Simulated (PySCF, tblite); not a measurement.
# C4H5O2P: vibronic structure

What do calculations give for the vibronic structure of C4H5O2P (`O=[P@@H]1C=CC=C1O`)?

Computed with tblite 0.8.0 and PySCF 2.14.0 and routines of our own; the level stands in each step. Atoms count from 0.

## Step 1: The system as given

12 atoms, charge 0, multiplicity 1; geometry from: force field or distance geometry start.

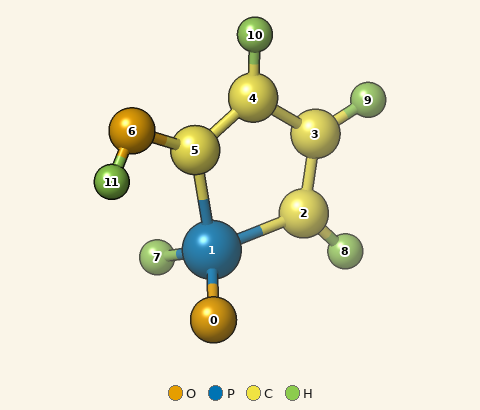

The starting geometry (oxygen amber, phosphorus blue, carbon yellow, hydrogen green).

## Step 2: Optimising the geometry with GFN2-xTB

Job settings and geometry (Å):

```
{"job": {"kind": "relax", "xc": "GFN2-xTB", "basis": "xTB"}, "charge": 0, "multiplicity": 1}
O      1.080700     1.262900     1.924600
P      0.449100     1.079900     0.549600
C     -1.270700     0.660400     0.418500
C     -1.490300    -0.464300    -0.281400
C     -0.270300    -1.118100    -0.688600
C      0.827900    -0.450800    -0.320800
O      2.109500    -0.921100    -0.522900
H      0.674500     2.107100    -0.379500
H     -2.062000     1.267600     0.839100
H     -2.467200    -0.901800    -0.465400
H     -0.262000    -2.069000    -1.212000
H      2.682000    -0.453400     0.112800
```

The run is started by

```sh
$ OMP_NUM_THREADS=1 python excited_run.py task.json out
```

This one command runs all jobs of the session in turn.

The program printed:

```text
step      E/eV     max force
  0    -591.83169    3.059
  1    -591.95053    2.863
  2    -592.00714    0.553
  3    -592.02520    0.468
  4    -592.05329    0.409
  5    -592.05600    0.167
  6    -592.05790    0.173
  7    -592.06182    0.215
  8    -592.06373    0.181
  9    -592.06593    0.094
 10    -592.06741    0.097
 11    -592.06868    0.110
 12    -592.06963    0.079
 13    -592.07044    0.089
 14    -592.07117    0.086
 15    -592.07207    0.106
 16    -592.07302    0.101
 17    -592.07363    0.049
 18    -592.07387    0.040
 19    -592.07399    0.033
 20    -592.07410    0.031
 21    -592.07420    0.026
 22    -592.07425    0.016
 23    -592.07427    0.015
 24    -592.07430    0.016
 25    -592.07432    0.015
 26    -592.07434    0.014
 27    -592.07435    0.009
```

Relaxation path:

| step | energy from step 0 (eV) | largest force (eV/Å) |
| --- | --- | --- |
| 0 | 0.0000 | 3.0591 |
| 1 | -0.1188 | 2.8627 |
| 2 | -0.1755 | 0.5534 |
| 3 | -0.1935 | 0.4685 |
| 4 | -0.2216 | 0.4095 |
| 5 | -0.2243 | 0.1669 |
| 6 | -0.2262 | 0.1731 |
| 7 | -0.2301 | 0.2146 |
| 8 | -0.2320 | 0.1812 |
| 9 | -0.2342 | 0.0938 |
| 10 | -0.2357 | 0.0972 |
| 11 | -0.2370 | 0.1103 |
| 12 | -0.2379 | 0.0793 |
| 13 | -0.2387 | 0.0887 |
| 14 | -0.2395 | 0.0861 |
| 15 | -0.2404 | 0.1063 |
| 16 | -0.2413 | 0.1008 |
| 17 | -0.2419 | 0.0488 |
| 18 | -0.2422 | 0.0403 |
| 19 | -0.2423 | 0.0335 |
| 20 | -0.2424 | 0.0314 |
| 21 | -0.2425 | 0.0259 |
| 22 | -0.2426 | 0.0156 |
| 23 | -0.2426 | 0.0153 |
| 24 | -0.2426 | 0.0158 |
| 25 | -0.2426 | 0.0149 |
| 26 | -0.2427 | 0.0140 |
| 27 | -0.2427 | 0.0087 |

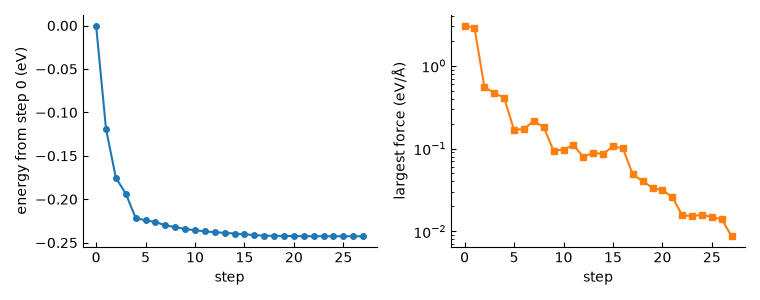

Energy and largest force along the relaxation.

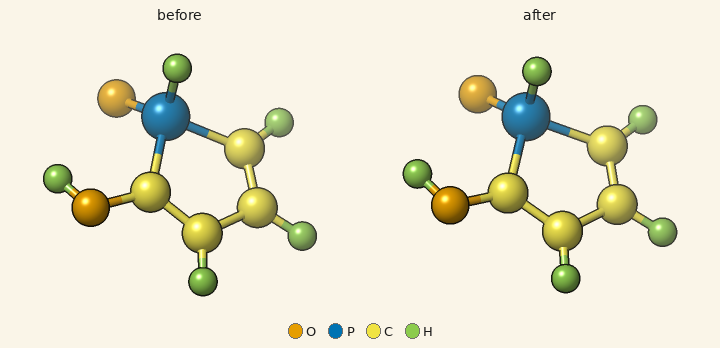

Before and after, at one scale.

Distances of close pairs at the start and the end, largest changes first:

| bond | before (Å) | after (Å) | change (Å) |
| --- | --- | --- | --- |
| O0–P1 | 1.524 | 1.465 | -0.059 |
| C5–O6 | 1.380 | 1.342 | -0.039 |
| P1–C5 | 1.801 | 1.832 | +0.031 |
| P1–C2 | 1.775 | 1.801 | +0.026 |
| C4–H10 | 1.085 | 1.076 | -0.009 |
| C4–C5 | 1.337 | 1.345 | +0.008 |
| C2–H8 | 1.082 | 1.075 | -0.008 |
| O6–H11 | 0.975 | 0.968 | -0.007 |

The final coordinates are the input of the step that follows.

## Step 3: Infrared spectrum with GFN2-xTB

Job settings and geometry (Å):

```
{"job": {"kind": "ir", "xc": "GFN2-xTB", "basis": "xTB"}, "charge": 0, "multiplicity": 1}
O      1.089393     1.310156     1.880209
P      0.432448     1.032335     0.600920
C     -1.327840     0.678565     0.457131
C     -1.475910    -0.443757    -0.265396
C     -0.264747    -1.120526    -0.682346
C      0.866078    -0.520379    -0.269509
O      2.125523    -0.920672    -0.500221
H      0.675776     2.000329    -0.378129
H     -2.122591     1.291189     0.842171
H     -2.436855    -0.866231    -0.517259
H     -0.293659    -2.042439    -1.236968
H      2.733583    -0.399256     0.043370
```

The program printed:

```text
mode    cm-1     km/mol
  1     130.5      8.66
  2     184.6     16.95
  3     275.1      4.31
  4     328.9     12.75
  5     434.3     42.53
  6     452.8     75.21
  7     474.9      6.49
  8     514.1     39.98
  9     641.6      6.05
 10     668.0     23.77
 11     720.0     35.65
 12     763.9      8.92
 13     829.5     29.70
 14     841.5     28.56
 15     897.7      2.00
 16     937.2     29.42
 17    1029.3      2.06
 18    1066.9      4.48
 19    1143.1     74.80
 20    1224.6      7.54
 21    1256.5    268.98
 22    1283.5    215.17
 23    1313.4    136.30
 24    1539.2    117.03
 25    1641.4    110.32
 26    2247.8    197.10
 27    3086.9     17.53
 28    3122.4      4.82
 29    3125.6     13.09
 30    3459.1     57.66
```

The strongest bands and the atoms that carry them (share of the mass-weighted mode):

| cm⁻¹ | km/mol | atoms |
| --- | --- | --- |
| 453 | 75.2 | H11 49 %, O6 12 % |
| 1143 | 74.8 | H11 54 %, H10 27 % |
| 1256 | 269.0 | C5 30 %, H11 19 %, O6 16 % |
| 1284 | 215.2 | O0 35 %, P1 23 %, C3 11 %, C4 11 % |
| 1313 | 136.3 | C3 15 %, C4 14 %, H9 12 %, O0 11 % |
| 1539 | 117.0 | C3 42 %, C2 33 %, C5 14 % |
| 1641 | 110.3 | C5 43 %, C4 30 %, C3 12 % |
| 2248 | 197.1 | H7 97 % |

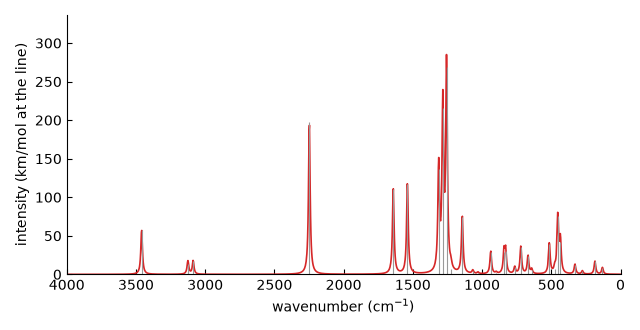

The infrared spectrum from these modes, unscaled. Lines are broadened to a width of 14 cm⁻¹ (Lorentzian).

## Step 4: Vibronic structure: TDA PBE0/cc-pVDZ

The job, as its differences from that of step 3:

```diff
@@ -1,2 +1,2 @@
-{"job": {"kind": "ir", "xc": "GFN2-xTB", "basis": "xTB"}, "charge": 0, "multiplicity": 1}
+{"job": {"kind": "vib", "xc": "PBE0", "basis": "cc-pVDZ", "tda": true}, "charge": 0, "multiplicity": 1}
 O      1.089393     1.310156     1.880209
```

Method: TDA PBE0/cc-pVDZ vertical-gradient vibronic structure (displaced harmonic oscillators, Condon), gas phase.

The program printed:

```text
final grid: 49856 points
cycle   1  E = -646.5140464318  dE =  1.606e+00  |g| = 1.028e+00  |ddm| = 6.978e+00
cycle   2  E = -645.5478778504  dE =  9.662e-01  |g| = 2.328e+00  |ddm| = 4.215e+00
cycle   3  E = -646.7073655026  dE = -1.159e+00  |g| = 3.012e-01  |ddm| = 3.062e+00
cycle   4  E = -646.7260027797  dE = -1.864e-02  |g| = 1.267e-01  |ddm| = 6.373e-01
cycle   5  E = -646.7290411717  dE = -3.038e-03  |g| = 3.231e-02  |ddm| = 1.876e-01
cycle   6  E = -646.7292751447  dE = -2.340e-04  |g| = 7.461e-03  |ddm| = 5.561e-02
cycle   7  E = -646.7292878919  dE = -1.275e-05  |g| = 2.561e-03  |ddm| = 1.445e-02
cycle   8  E = -646.7292893762  dE = -1.484e-06  |g| = 8.873e-04  |ddm| = 4.881e-03
cycle   9  E = -646.7292895874  dE = -2.112e-07  |g| = 2.015e-04  |ddm| = 1.700e-03
cycle  10  E = -646.7292895979  dE = -1.050e-08  |g| = 6.260e-05  |ddm| = 3.661e-04
cycle  11  E = -646.7292895986  dE = -7.171e-10  |g| = 3.942e-05  |ddm| = 1.321e-04
cycle  12  E = -646.7292895990  dE = -4.057e-10  |g| = 1.040e-05  |ddm| = 6.201e-05
converged SCF energy = -646.7292895990

Singlet excitations (eV, f): 4.083 (0.0672)  4.723 (0.0248)  4.819 (0.0167)  6.088 (0.0094)  6.536 (0.0178)  7.062 (0.0190)

State S1  4.0830 eV  f = 0.06721  H->L 0.86
  relaxed dipole 2.897 D, largest gradient of the excitation energy 0.0772 Eh/bohr
  mode    cm-1        S   lambda/meV  Raman
   24   1539.2    1.0382     198.1   1.000
    6    452.8    2.3100     129.7   0.193
   16    937.2    0.6138      71.3   0.219
   22   1283.5    0.2572      40.9   0.172
   13    829.5    0.3398      34.9   0.095
    1    130.5    1.7504      28.3   0.012
   20   1224.6    0.1210      18.4   0.074
    5    434.3    0.3024      16.3   0.023
    8    514.1    0.1981      12.6   0.021
   25   1641.4    0.0594      12.1   0.065
    3    275.1    0.3471      11.8   0.011
   17   1029.3    0.0832      10.6   0.036
  reorganisation energy 0.6398 eV, total S 8.119, 0-0 3.4432 eV
  absorption maximum 4.029 eV, width 0.676 eV

State S2  4.7233 eV  f = 0.02485  H-1->L 0.90
  relaxed dipole 1.696 D, largest gradient of the excitation energy 0.0818 Eh/bohr
  mode    cm-1        S   lambda/meV  Raman
   16    937.2    2.3119     268.6   1.000
   22   1283.5    1.0781     171.6   0.875
    1    130.5    9.2722     150.0   0.078
   24   1539.2    0.5199      99.2   0.607
   14    841.5    0.9297      97.0   0.324
    6    452.8    1.0978      61.6   0.111
    5    434.3    0.5812      31.3   0.054
   21   1256.5    0.1652      25.7   0.128
   15    897.7    0.1108      12.3   0.044
   17   1029.3    0.0889      11.3   0.046
   20   1224.6    0.0641       9.7   0.047
   12    763.9    0.0561       5.3   0.016
  reorganisation energy 0.9659 eV, total S 16.629, 0-0 3.7574 eV

State S6  7.0618 eV  f = 0.01905  H->L+3 0.79, H-3->L 0.09
  relaxed dipole 2.575 D, largest gradient of the excitation energy 0.0635 Eh/bohr
  mode    cm-1        S   lambda/meV  Raman
    6    452.8    2.3125     129.8   0.650
    8    514.1    1.6222     103.4   0.587
    1    130.5    4.7714      77.2   0.111
   12    763.9    0.7203      68.2   0.576
    5    434.3    1.1436      61.6   0.296
   16    937.2    0.5177      60.2   0.623
   25   1641.4    0.2612      53.2   0.964
   24   1539.2    0.2648      50.5   0.860
    7    474.9    0.5607      33.0   0.173
   26   2247.8    0.1090      30.4   0.754
   30   3459.1    0.0610      26.2   1.000
    4    328.9    0.5865      23.9   0.087
  reorganisation energy 0.8454 eV, total S 14.648, 0-0 6.2165 eV
  absorption maximum 6.982 eV, width 0.734 eV

State T1  2.3357 eV  f = 0.00000  H->L 0.97
  relaxed dipole 3.000 D, largest gradient of the excitation energy 0.1114 Eh/bohr
  mode    cm-1        S   lambda/meV  Raman
   24   1539.2    1.9264     367.6   1.000
    6    452.8    0.9099      51.1   0.041
   20   1224.6    0.2820      42.8   0.093
   22   1283.5    0.2471      39.3   0.089
    5    434.3    0.5441      29.3   0.022
   25   1641.4    0.1321      26.9   0.078
   17   1029.3    0.1885      24.1   0.044
   16    937.2    0.1997      23.2   0.038
    1    130.5    1.3413      21.7   0.005
    9    641.6    0.2694      21.4   0.024
    8    514.1    0.3036      19.3   0.018
   19   1143.1    0.1203      17.1   0.034
  reorganisation energy 0.7551 eV, total S 7.473, 0-0 1.5805 eV
  absorption maximum 2.299 eV, width 0.808 eV
```

Run time: 21 s. Hardware: 1 thread of Arm Neoverse V1, shared host; peak memory 0.64 GiB.

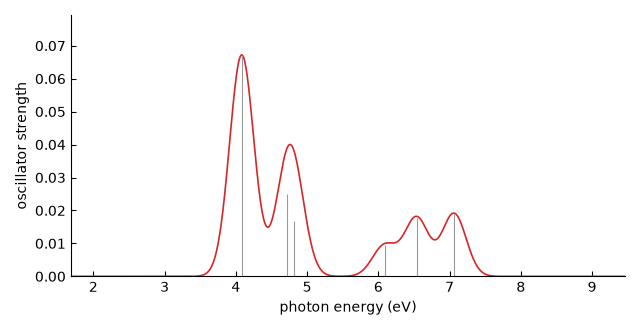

Absorption lines of the singlets. Lines are broadened to a width of 0.40 eV (Gaussian).

## Step 5: Outcome

| quantity | value |
| --- | --- |
| strongest single infrared mode (GFN2-xTB) | 1256 cm⁻¹, 269 km/mol |
| zero-point energy (GFN2-xTB) | 50.9 kcal/mol |
| S1: vertical, reorganisation, 0-0, total S (step 4, TDA PBE0/cc-pVDZ, modes from GFN2-xTB) | 4.08, 0.64, 3.44 eV; 8.1 |
| S2: vertical, reorganisation, 0-0, total S (step 4, TDA PBE0/cc-pVDZ, modes from GFN2-xTB) | 4.72, 0.97, 3.76 eV; 16.6 |
| S6: vertical, reorganisation, 0-0, total S (step 4, TDA PBE0/cc-pVDZ, modes from GFN2-xTB) | 7.06, 0.85, 6.22 eV; 14.6 |

What this shows: No mode is imaginary among the 30: a minimum at this level. The strongest single mode, at 1256 cm⁻¹, has its largest shares on C5, H11 and O6 (the list is cut at 3 atoms). GFN2-xTB is a fitted tight-binding method: band positions and strengths are rough. Its intensities can rank the bands wrongly. In step 4 the harmonic model is doubtful. Where the total S runs above about 15, the geometry moves far on excitation and the harmonic model is stretched, so its 0-0 value is in doubt. The vibronic model keeps the ground-state modes (from xTB) and shifts them along the gradient alone, so it can miss much of the relaxation that a full optimisation finds.
